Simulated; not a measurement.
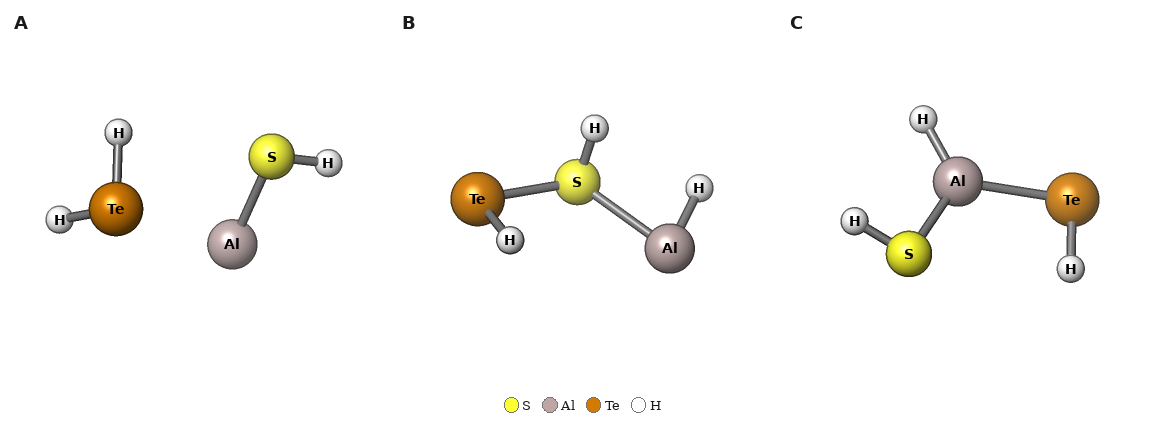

3 stationary structures of one formula. Geometries: PBE0-D4/def2-TZVP. Electronic energies: RHF-CCSD(T) (frozen core)/def2-TZVPP, without zero-point energy. No frequency run is at hand to confirm each as a minimum.

Which is lowest in energy, and by how much?

Answer. C is lowest (Cs); A lies 173.9 kJ/mol above it (C1), B lies 318.0 kJ/mol above it (C1).

Cost: 3 timed runs behind this (CCSD(T)/def2-TZVPP; inputs of 6 atoms) took 58 to 61 s of wall time each, on 2 threads of Arm Neoverse V1. The hosts were shared, and the program was a development build.
